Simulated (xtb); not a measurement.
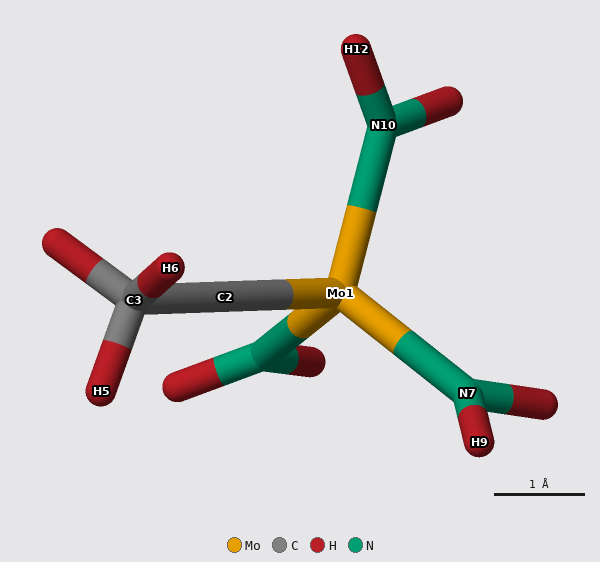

Fig. 1: The structure as given in the input (stick view, seen at a tilt; atoms are numbered from 1 in the order of the input). Sticks mark near contacts.

# Run report: C2H9MoN3, frequency calculation (part 1 of 2)

C2H9MoN3 (Mo(CMe)(NH2)3), SMILES C[C]#[Mo]([NH2])([NH2])[NH2], computed with GFN2-xTB (xtb 6.7.1 later snapshot).

The geometry was optimised with GFN2-xTB.

### Log
```
* xtb version 6.7.1
   ID    Z sym.   atoms
    1   42 Mo     1
    2    6 C      2, 3
    3    1 H      4-6, 8, 9, 11, 12, 14, 15
    4    7 N      7, 10, 13

           -------------------------------------------------
          |                Calculation Setup                |
           -------------------------------------------------

          program call               : xtb mol.xyz --gfn 2 --hess -I input.inp
          coordinate file            : mol.xyz
          omp threads                :                     1

           -------------------------------------------------
          |                 G F N 2 - x T B                 |
           -------------------------------------------------

      * Hamiltonian:
        H0-scaling (s, p, d)           1.850000    2.230000    2.230000
        zeta-weighting                 0.500000
      * Dispersion:
        s8                             2.700000
        a1                             0.520000
        a2                             5.000000
        s9                             5.000000
      * Repulsion:
        kExp                           1.500000    1.000000
        rExp                           1.000000
      * Coulomb:
        alpha                          2.000000
        third order                    shell-resolved
        anisotropic                    true
        a3                             3.000000
        a5                             4.000000
        cn-shift                       1.200000
        cn-exp                         4.000000
        max-rad                        5.000000

          ...................................................
          :                      SETUP                      :
          :.................................................:
          :  # basis functions                  39          :
          :  # atomic orbitals                  38          :
          :  # shells                           22          :
          :  # electrons                        38          :
          :  max. iterations                   250          :
          :  Hamiltonian                  GFN2-xTB          :
          :  restarted?                      false          :
          :  GBSA solvation                  false          :
          :  PC potential                    false          :
          :  electronic temp.          300.0000000     K    :
          :  accuracy                    1.0000000          :
          :  -> integral cutoff          0.2500000E+02      :
          :  -> integral neglect         0.1000000E-07      :
          :  -> SCF convergence          0.1000000E-05 Eh   :
          :  -> wf. convergence          0.1000000E-03 e    :
          :  Broyden damping             0.4000000          :
          :  net charge                          0          :
          :  unpaired electrons                  0          :
          ...................................................

 iter      E             dE          RMSdq      gap      omega  full diag
   1    -17.8107617 -0.178108E+02  0.142E+01    2.09       0.0  T
   2    -16.9842726  0.826489E+00  0.141E+01    7.38       1.0  T
   3    -19.6918027 -0.270753E+01  0.150E+01    2.90       1.0  T
   4    -19.7326888 -0.408861E-01  0.130E+01    2.86       1.0  T
   5    -19.8425440 -0.109855E+00  0.663E+00    2.82       1.0  T
   6    -19.8200998  0.224442E-01  0.212E+00    2.57       1.0  T
   7    -19.8736629 -0.535632E-01  0.139E-01    2.67       1.0  T
   8    -19.8724965  0.116637E-02  0.349E-01    2.64       1.0  T
   9    -19.8737798 -0.128328E-02  0.614E-02    2.65       1.0  T
  10    -19.8738107 -0.309112E-04  0.295E-02    2.66       1.0  T
  11    -19.8738149 -0.419170E-05  0.120E-02    2.66       2.1  T
  12    -19.8738165 -0.158228E-05  0.225E-03    2.66      11.5  T
  13    -19.8738165  0.772909E-08  0.135E-03    2.66      19.2  T
  14    -19.8738165 -0.420838E-08  0.910E-04    2.66      28.4  T
  15    -19.8738165 -0.944095E-08  0.384E-04    2.66      67.2  T

   *** convergence criteria satisfied after 15 iterations ***

         #    Occupation            Energy/Eh            Energy/eV
      -------------------------------------------------------------
         1        2.0000           -0.5944459             -16.1757
       ...           ...                  ...                  ...
        13        2.0000           -0.4254685             -11.5776
        14        2.0000           -0.3879340             -10.5562
        15        2.0000           -0.3879112             -10.5556
        16        2.0000           -0.3775632             -10.2740
        17        2.0000           -0.3577707              -9.7354
        18        2.0000           -0.2987809              -8.1302
        19        2.0000           -0.2987737              -8.1300 (HOMO)
        20                         -0.2009860              -5.4691 (LUMO)
        21                         -0.2009473              -5.4681
        22                         -0.1442354              -3.9248
        23                         -0.1288253              -3.5055
        24                         -0.1287427              -3.5033
       ...                                ...                  ...
        38                          0.7282073              19.8155
      -------------------------------------------------------------
                  HL-Gap            0.0977877 Eh            2.6609 eV
             Fermi-level           -0.2498799 Eh           -6.7996 eV

 SCC (total)                   0 d,  0 h,  0 min,  0.009 sec
 SCC setup                      ...        0 min,  0.000 sec (  0.903%)
 Dispersion                     ...        0 min,  0.000 sec (  0.735%)
 classical contributions        ...        0 min,  0.000 sec (  0.127%)
 integral evaluation            ...        0 min,  0.001 sec ( 11.329%)
 iterations                     ...        0 min,  0.005 sec ( 61.531%)
 molecular gradient             ...        0 min,  0.002 sec ( 24.057%)
 printout                       ...        0 min,  0.000 sec (  1.113%)

         :::::::::::::::::::::::::::::::::::::::::::::::::::::
         ::                     SUMMARY                     ::
         :::::::::::::::::::::::::::::::::::::::::::::::::::::
         :: total energy             -19.638647690444 Eh    ::
         :: gradient norm              0.000076139658 Eh/a0 ::
         :: HOMO-LUMO gap              2.660939072448 eV    ::
         ::.................................................::
         :: SCC energy               -19.873762636222 Eh    ::
         :: -> isotropic ES            0.054997544118 Eh    ::
         :: -> anisotropic ES          0.014738146023 Eh    ::
         :: -> anisotropic XC          0.019224652271 Eh    ::
         :: -> dispersion             -0.009775620821 Eh    ::
         :: repulsion energy           0.235114945778 Eh    ::
         :: add. restraining           0.000000000000 Eh    ::
         :: total charge              -0.000000000000 e     ::
         :::::::::::::::::::::::::::::::::::::::::::::::::::::

           -------------------------------------------------
          |                Numerical Hessian                |
           -------------------------------------------------
step length          :   0.00500
SCC accuracy         :   0.30000
Hessian scale factor :   1.00000
frozen atoms in %    :   0.00000    0
RMS gradient         :   0.00008
estimated CPU  time      0.01 min

writing file <hessian>, containing the non-mass-weighted Hessian matrix in atomic units (Eₕ/Bohr²).

 projected vibrational frequencies (cm⁻¹)
eigval :       -0.00    -0.00    -0.00    -0.00     0.00     0.00
eigval :       16.73   116.18   116.28   136.63   136.74   182.94
eigval :      241.34   241.53   328.41   380.65   380.72   494.72
eigval :      496.08   497.38   497.49   528.32   528.53   571.98
eigval :      578.89   578.90   644.90   962.47   962.48  1351.99
eigval :     1430.90  1452.40  1452.43  1505.06  1506.15  1506.20
eigval :     2948.18  2948.25  2966.03  3163.76  3175.40  3175.81
eigval :     3374.02  3376.36  3376.37
           -------------------------------------------------
          |                Property Printout                |
           -------------------------------------------------

    * Orbital Energies and Occupations

         #    Occupation            Energy/Eh            Energy/eV
      -------------------------------------------------------------
         1        2.0000           -0.5944449             -16.1757
       ...           ...                  ...                  ...
         7        2.0000           -0.4954659             -13.4823
         8        2.0000           -0.4954492             -13.4819
         9        2.0000           -0.4592512             -12.4969
        10        2.0000           -0.4531198             -12.3300
        11        2.0000           -0.4531189             -12.3300
        12        2.0000           -0.4254858             -11.5781
        13        2.0000           -0.4254677             -11.5776
        14        2.0000           -0.3879331             -10.5562
        15        2.0000           -0.3879103             -10.5556
        16        2.0000           -0.3775654             -10.2741
        17        2.0000           -0.3577700              -9.7354
        18        2.0000           -0.2987824              -8.1303
        19        2.0000           -0.2987753              -8.1301 (HOMO)
        20                         -0.2009861              -5.4691 (LUMO)
        21                         -0.2009473              -5.4681
        22                         -0.1442351              -3.9248
        23                         -0.1288252              -3.5055
        24                         -0.1287427              -3.5033
        25                         -0.0272072              -0.7403
        26                          0.0239359               0.6513
        27                          0.0239400               0.6514
        28                          0.1787141               4.8631
        29                          0.2046863               5.5698
        30                          0.2202078               5.9922
       ...                                ...                  ...
        38                          0.7282066              19.8155
      -------------------------------------------------------------
                  HL-Gap            0.0977892 Eh            2.6610 eV
             Fermi-level           -0.2498807 Eh           -6.7996 eV

     #   Z          covCN         q      C6AA      α(0)
     1  42          3.509     0.336   384.367    47.170
     2   6          1.903    -0.195    36.768     9.793
     3   6          3.757    -0.083    22.138     6.708
     4   1          0.924     0.050     2.315     2.379
     5   1          0.924     0.050     2.315     2.379
     6   1          0.924     0.050     2.315     2.379
     7   7          2.573    -0.383    29.933     8.125
     8   1          0.864     0.148     1.415     1.863
     9   1          0.860     0.166     1.298     1.785
    10   7          2.573    -0.383    29.934     8.125
    11   1          0.864     0.148     1.415     1.863
    12   1          0.860     0.166     1.298     1.785
    13   7          2.573    -0.383    29.933     8.125
    14   1          0.864     0.148     1.415     1.863
    15   1          0.860     0.166     1.298     1.785

 Mol. C6AA /au·bohr⁶  :       3304.303759
 Mol. C8AA /au·bohr⁸  :     143915.202158
 Mol. α(0) /au        :        106.129144

Wiberg/Mayer (AO) data.
largest (>0.10) Wiberg bond orders for each atom

 ---------------------------------------------------------------------------
     #   Z sym  total        # sym  WBO       # sym  WBO       # sym  WBO
 ---------------------------------------------------------------------------
     1  42      6.970 --     2      2.662     7      1.252    13      1.252
                            10      1.252
     2   6      3.863 --     1      2.662     3      1.056
     3   6      4.000 --     2      1.056     4      0.952     6      0.952
                             5      0.952
     4   1      0.997 --     3      0.952
     5   1      0.997 --     3      0.952
     6   1      0.997 --     3      0.952
     7   7      3.238 --     1      1.252     9      0.919     8      0.894
     8   1      0.978 --     7      0.894
     9   1      0.972 --     7      0.919
    10   7      3.238 --     1      1.252    12      0.919    11      0.894
    11   1      0.978 --    10      0.894
    12   1      0.972 --    10      0.919
    13   7      3.238 --     1      1.252    15      0.919    14      0.894
    14   1      0.978 --    13      0.894
    15   1      0.972 --    13      0.919
 ---------------------------------------------------------------------------

Topologies differ in total number of bonds
Writing topology from bond orders to xtbtopo.mol
```

The xtb run behind this (15 atoms in its input) took 0.56 s (wall time) on one thread of Arm Neoverse V1. Launch command: `xtb mol.xyz --gfn 2 --hess -I input.inp > mol.out 2> xtb.err`. The host was shared, so the time is rough.
